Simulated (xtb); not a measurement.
# Frequency calculation of C$_{2}$HClFSi

System: C$_{2}$HClFSi, multiplicity 2, SMILES C#C[Si](F)Cl.
Method: GFN1-xTB (xtb 6.7.1).

The geometry was optimised with GFN1-xTB.

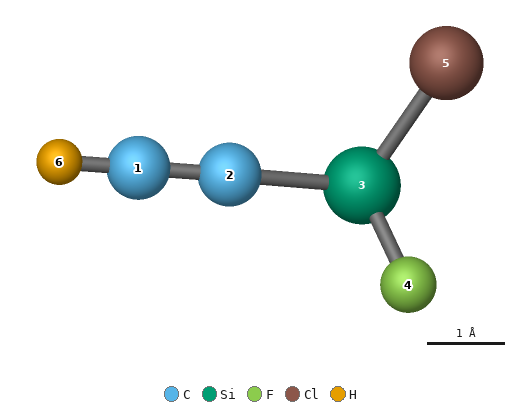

**Figure 1.** The structure as given in the input (ball-and-stick view, seen on its broad side; atoms are numbered from 1 in the order of the input). Bond lengths as drawn: Cl–Si 2.02 Å, C–C 1.21 Å, C–H 1.06 Å, C–Si 1.86 Å and F–Si 1.60 Å.

The input (start.xyz)
```
6
start
C     -1.712464     0.200328    -0.468204
C     -0.569125    -0.004187    -0.120780
Si     1.106959    -0.655319     0.347159
F      1.347237    -0.124805     1.840545
Cl     2.533709     0.157438    -0.835835
H     -2.706315     0.426536    -0.762884
```

File xtb.inp
```
$hess
   sccacc=3
$end
```

Launched with:
```bash
xtb --hess --gfn 1 -I xtb.inp --uhf 1 -- start.xyz | tee start.out
```

What the program printed
```
* xtb version 6.7.1
   ID    Z sym.   atoms
    1    6 C      1, 2
    2   14 Si     3
    3    9 F      4
    4   17 Cl     5
    5    1 H      6

           -------------------------------------------------
          |                Calculation Setup                |
           -------------------------------------------------

          program call               : xtb --hess --gfn 1 -I xtb.inp --uhf 1 -- start.xyz
          coordinate file            : start.xyz
          omp threads                :                     1

           -------------------------------------------------
          |                 G F N 1 - x T B                 |
           -------------------------------------------------

      * Hamiltonian:
        H0-scaling (s, p, d)           1.850000    2.250000    2.000000
        zeta-weighting                 0.000000
      * Dispersion:
        s8                             2.400000
        a1                             0.630000
        a2                             5.000000
        s9                             0.000000
      * Repulsion:
        kExp                           1.500000
        rExp                           1.000000
      * Coulomb:
        alpha                          2.000000
        third order                    atomic
        anisotropic                    false
      * Halogen bond correction:
        rad-scale                      1.300000
        damping                        0.440000

          ...................................................
          :                      SETUP                      :
          :.................................................:
          :  # basis functions                  34          :
          :  # atomic orbitals                  32          :
          :  # shells                           14          :
          :  # electrons                        27          :
          :  # halogen bonds                     0          :
          :  max. iterations                   250          :
          :  Hamiltonian                  GFN1-xTB          :
          :  restarted?                      false          :
          :  GBSA solvation                  false          :
          :  PC potential                    false          :
          :  electronic temp.          300.0000000     K    :
          :  accuracy                    1.0000000          :
          :  -> integral cutoff          0.2500000E+02      :
          :  -> integral neglect         0.1000000E-07      :
          :  -> SCF convergence          0.1000000E-05 Eh   :
          :  -> wf. convergence          0.2000000E-04 e    :
          :  Broyden damping             0.4000000          :
          :  net charge                          0          :
          :  unpaired electrons                  1          :
          ...................................................

 iter      E             dE          RMSdq      gap      omega  full diag
   1    -16.1555256 -0.161555E+02  0.896E+00    2.86       0.0  T
   2    -16.1719527 -0.164271E-01  0.537E+00    2.50       1.0  T
   3    -16.1559101  0.160426E-01  0.180E+00    3.07       1.0  T
   4    -16.1762757 -0.203656E-01  0.236E-01    2.73       1.0  T
   5    -16.1763978 -0.122043E-03  0.807E-02    2.74       1.0  T
   6    -16.1764035 -0.575548E-05  0.231E-02    2.74       1.8  T
   7    -16.1764064 -0.285858E-05  0.425E-03    2.73       9.6  T
   8    -16.1764064 -0.755316E-07  0.106E-03    2.73      38.7  T
   9    -16.1764065 -0.673586E-08  0.296E-04    2.73     137.8  T
  10    -16.1764065 -0.504041E-09  0.106E-04    2.73     383.6  T
  11    -16.1764065 -0.499405E-10  0.340E-06    2.73   11998.8  T

   *** convergence criteria satisfied after 11 iterations ***

         #    Occupation            Energy/Eh            Energy/eV
      -------------------------------------------------------------
         1        2.0000           -0.9129330             -24.8422
       ...           ...                  ...                  ...
         8        2.0000           -0.5222781             -14.2119
         9        2.0000           -0.4860047             -13.2249
        10        2.0000           -0.4771259             -12.9833
        11        2.0000           -0.4766378             -12.9700
        12        2.0000           -0.4585734             -12.4784
        13        2.0000           -0.4557247             -12.4009
        14        1.0000           -0.3368619              -9.1665 (HOMO)
        15                         -0.2363642              -6.4318 (LUMO)
        16                         -0.2341067              -6.3704
        17                         -0.1213710              -3.3027
        18                         -0.1149607              -3.1282
        19                         -0.0975884              -2.6555
       ...                                ...                  ...
        32                          1.3184684              35.8774
      -------------------------------------------------------------
                  HL-Gap            0.1004977 Eh            2.7347 eV
             Fermi-level           -0.3414532 Eh           -9.2914 eV

 SCC (total)                   0 d,  0 h,  0 min,  0.007 sec
 SCC setup                      ...        0 min,  0.000 sec (  1.370%)
 Dispersion                     ...        0 min,  0.000 sec (  0.377%)
 classical contributions        ...        0 min,  0.000 sec (  0.153%)
 integral evaluation            ...        0 min,  0.002 sec ( 26.936%)
 iterations                     ...        0 min,  0.002 sec ( 31.280%)
 molecular gradient             ...        0 min,  0.003 sec ( 37.418%)
 printout                       ...        0 min,  0.000 sec (  2.337%)

         :::::::::::::::::::::::::::::::::::::::::::::::::::::
         ::                     SUMMARY                     ::
         :::::::::::::::::::::::::::::::::::::::::::::::::::::
         :: total energy             -16.017518764769 Eh    ::
         :: gradient norm              0.000051164359 Eh/a0 ::
         :: HOMO-LUMO gap              2.734680742371 eV    ::
         ::.................................................::
         :: SCC energy               -16.176406451676 Eh    ::
         :: -> electrostatic           0.014096605629 Eh    ::
         :: repulsion energy           0.161111512866 Eh    ::
         :: dispersion energy         -0.002223825959 Eh    ::
         :: halogen bond corr.         0.000000000000 Eh    ::
         :: add. restraining           0.000000000000 Eh    ::
         :: total charge               0.000000000000 e     ::
         :::::::::::::::::::::::::::::::::::::::::::::::::::::

           -------------------------------------------------
          |                Numerical Hessian                |
           -------------------------------------------------
step length          :   0.00500
SCC accuracy         :   3.00000
Hessian scale factor :   1.00000
frozen atoms in %    :   0.00000    0
RMS gradient         :   0.00005
estimated CPU  time      0.00 min

writing file <hessian>.

 projected vibrational frequencies (cm⁻¹)
eigval :       -0.00    -0.00     0.00     0.00     0.00     0.00
eigval :       90.01   131.09   201.25   269.35   319.44   529.98
eigval :      629.51   664.03   690.14   770.10  2127.37  3329.71
           -------------------------------------------------
          |                Property Printout                |
           -------------------------------------------------

    * Orbital Energies and Occupations

         #    Occupation            Energy/Eh            Energy/eV
      -------------------------------------------------------------
         1        2.0000           -0.9129330             -24.8422
         2        2.0000           -0.8285774             -22.5467
         3        2.0000           -0.6250051             -17.0073
         4        2.0000           -0.5918295             -16.1045
         5        2.0000           -0.5618960             -15.2900
         6        2.0000           -0.5416748             -14.7397
         7        2.0000           -0.5397225             -14.6866
         8        2.0000           -0.5222781             -14.2119
         9        2.0000           -0.4860047             -13.2249
        10        2.0000           -0.4771259             -12.9833
        11        2.0000           -0.4766378             -12.9700
        12        2.0000           -0.4585734             -12.4784
        13        2.0000           -0.4557247             -12.4009
        14        1.0000           -0.3368619              -9.1665 (HOMO)
        15                         -0.2363642              -6.4318 (LUMO)
        16                         -0.2341067              -6.3704
        17                         -0.1213710              -3.3027
        18                         -0.1149607              -3.1282
        19                         -0.0975884              -2.6555
        20                         -0.0898913              -2.4461
        21                         -0.0448780              -1.2212
        22                         -0.0443888              -1.2079
        23                         -0.0207549              -0.5648
        24                         -0.0037996              -0.1034
        25                          0.0522453               1.4217
       ...                                ...                  ...
        32                          1.3184684              35.8774
      -------------------------------------------------------------
                  HL-Gap            0.1004977 Eh            2.7347 eV
             Fermi-level           -0.3414532 Eh           -9.2914 eV

  Mulliken/CM5 charges         n(s)   n(p)   n(d)
     1C    -0.05112 -0.10050   1.115  2.936  0.000
     2C    -0.07338 -0.03814   1.164  2.909  0.000
     3Si    0.38615  0.27816   1.284  1.453  0.877
     4F    -0.23893 -0.21763   1.771  5.468  0.000
     5Cl   -0.07806 -0.03126   1.893  5.185  0.001
     6H     0.05535  0.10937   0.945  0.000  0.000

Wiberg/Mayer (AO) data.
largest (>0.10) Wiberg bond orders for each atom

 ---------------------------------------------------------------------------
     #   Z sym  total        # sym  WBO       # sym  WBO       # sym  WBO
 ---------------------------------------------------------------------------
     1   6 C    3.982 --     2 C    2.813     6 H    0.978     3 Si   0.157
     2   6 C    3.933 --     1 C    2.813     3 Si   1.058
     3  14 Si   3.903 --     5 Cl   1.423     4 F    1.254     2 C    1.058
                             1 C    0.157
     4   9 F    1.312 --     3 Si   1.254
     5  17 Cl   1.512 --     3 Si   1.423
     6   1 H    0.995 --     1 C    0.978
 ---------------------------------------------------------------------------

Topologies differ in total number of bonds
Writing topology from bond orders to xtbtopo.mol

 dipole moment from electron density (au)
     X       Y       Z
  -0.4397  -0.4881  -0.2947  total (Debye):    1.830

           -------------------------------------------------
          |               Frequency Printout                |
           -------------------------------------------------
 projected vibrational frequencies (cm⁻¹)
eigval :       -0.00    -0.00     0.00     0.00     0.00     0.00
eigval :       90.01   131.09   201.25   269.35   319.44   529.98
eigval :      629.51   664.03   690.14   770.10  2127.37  3329.71
 reduced masses (amu)
   1: 13.99   2: 16.08   3: 25.92   4: 28.33   5: 24.29   6: 30.31   7: 19.95   8: 17.01
   9: 22.36  10: 14.84  11: 17.01  12: 25.66  13: 23.93  14:  3.40  15:  3.28  16: 22.81
  17: 11.04  18:  2.47
 IR intensities (km·mol⁻¹)
   1:  0.32   2:  0.44   3:  0.62   4:  0.18   5:  0.19   6:  0.19   7:  0.11   8:  1.34
   9: 16.51  10: 25.13  11: 60.74  12: 81.29  13:208.96  14: 40.80  15: 20.11  16:264.43
  17:  6.86  18:  3.34
 Raman intensities (Ä⁴*amu⁻¹)
   1:  0.00   2:  0.00   3:  0.00   4:  0.00   5:  0.00   6:  0.00   7:  0.00   8:  0.00
   9:  0.00  10:  0.00  11:  0.00  12:  0.00  13:  0.00  14:  0.00  15:  0.00  16:  0.00
Molecule has no symmetry elements
It seems to be the C1 point group
  17:  0.00  18:  0.00
 output can be read by thermo (or use thermo option).
 writing <g98.out> molden fake output.
 recommended (thermochemical) frequency scaling factor: 1.0
           -------------------------------------------------
          |             Thermodynamic Functions             |
           -------------------------------------------------

c1  symmetry found (for desy threshold:  0.10E+00) used in thermo

          ...................................................
          :                      SETUP                      :
          :.................................................:
          :  # frequencies                          12      :
          :  # imaginary freq.                       0      :
          :  linear?                             false      :
          :  only rotor calc.                    false      :
          :  symmetry                               c1      :
          :  rotational number                       1      :
          :  scaling factor                  1.0000000      :
          :  rotor cutoff                   50.0000000 cm⁻¹ :
          :  imag. cutoff                  -20.0000000 cm⁻¹ :
          :.................................................:

    mode    ω/cm⁻¹     T·S(HO)/kcal·mol⁻¹    T·S(FR)/kcal·mol⁻¹   T·S(vib)
   ------------------------------------------------------------------------
       1     90.01    -1.09121 ( 91.30%)    -0.88215 (  8.70%)    -1.07303
       2    131.09    -0.87356 ( 97.93%)    -0.77083 (  2.07%)    -0.87143
       3    201.25    -0.63257 ( 99.62%)    -0.64391 (  0.38%)    -0.63261
       4    269.35    -0.47715 ( 99.88%)    -0.55759 (  0.12%)    -0.47724
   ------------------------------------------------------------------------

   temp. (K)  partition function   enthalpy   heat capacity  entropy
                                   cal/mol     cal/K/mol   cal/K/mol   J/K/mol
 298.15  VIB   21.5                 2212.403     13.586     13.450
         ROT  0.211E+06              888.752      2.981     27.348
         INT  0.455E+07             3101.156     16.566     40.799
         TR   0.108E+28             1481.254      4.968     39.917
         TOT                        4582.4096    21.5346    80.7159   337.7151

       T/K    H(0)-H(T)+PV         H(T)/Eh          T*S/Eh         G(T)/Eh
   ------------------------------------------------------------------------
    298.15    0.730253E-02    0.295191E-01    0.383507E-01   -0.883157E-02
   ------------------------------------------------------------------------

         :::::::::::::::::::::::::::::::::::::::::::::::::::::
         ::                  THERMODYNAMIC                  ::
         :::::::::::::::::::::::::::::::::::::::::::::::::::::
         :: total free energy         -16.026350331965 Eh   ::
         ::.................................................::
         :: total energy              -16.017518764769 Eh   ::
         :: zero point energy           0.022216606451 Eh   ::
         :: G(RRHO) w/o ZPVE           -0.031048173647 Eh   ::
         :: G(RRHO) contrib.           -0.008831567196 Eh   ::
         :::::::::::::::::::::::::::::::::::::::::::::::::::::

           -------------------------------------------------
          | TOTAL ENERGY              -16.017518764769 Eh   |
          | TOTAL ENTHALPY            -15.987999623807 Eh   |
          | TOTAL FREE ENERGY         -16.026350331965 Eh   |
          | GRADIENT NORM               0.000051204146 Eh/α |
          | HOMO-LUMO GAP               2.734681381029 eV   |
           -------------------------------------------------

------------------------------------------------------------------------
------------------------------------------------------------------------
 total:
 *  cpu-time:     0 d,  0 h,  0 min,  0.220 sec
 * ratio c/w:     0.997 speedup
 SCF:
 *  cpu-time:     0 d,  0 h,  0 min,  0.007 sec
 * ratio c/w:     1.000 speedup
 analytical hessian:
 *  cpu-time:     0 d,  0 h,  0 min,  0.207 sec
 * ratio c/w:     0.997 speedup
```

Standard error
```
normal termination of xtb
```

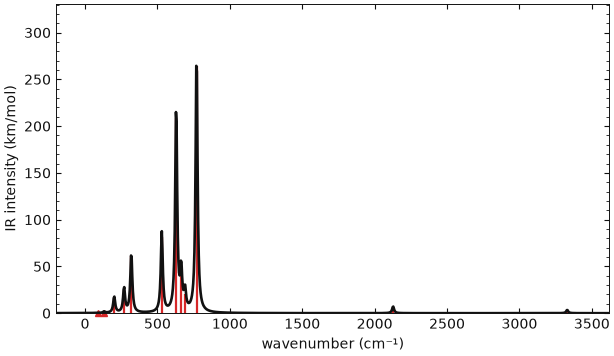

**Figure 2.** Harmonic infrared spectrum, unscaled: sticks (degenerate modes added up, dark ones marked on the axis) with a Lorentzian envelope of 16 cm⁻¹ full width, scaled to the tallest stick. 12 modes from 90 to 3330 cm⁻¹, none imaginary. The strongest line is at 770 cm⁻¹ (264 km/mol). All modes, in cm⁻¹ (km/mol): 90 (0.1), 131 (1.3), 201 (16.5), 269 (25), 319 (61), 530 (81), 630 (209), 664 (41), 690 (20), 770 (264), 2127 (6.9), 3330 (3.3).

Summary

```tsv
quantity	value
outcome	converged
electrons treated	27
total energy	−16.017519 hartree
dispersion energy	−0.002224 hartree
basis functions	34
zero-point energy	0.022217 hartree
dipole moment	1.83 D
wavenumbers, lowest and highest	90 and 3330 cm⁻¹
hardware	1 thread of Intel Xeon @ 2.70GHz, 189 GiB of memory available, shared host
peak memory	0.073 GiB
```

Remarks

Settings chosen away from the usual ones: method = gfn1-xtb; task = frequencies; x = {"hess_scc_accuracy": 3}; geo = {"prev": "A"}. These settings are looser than, or depart from, a standard set-up, so the numbers are not reference values for this system. The record of the run, not the program, notes: no spin polarisation: high-spin states lie too high.
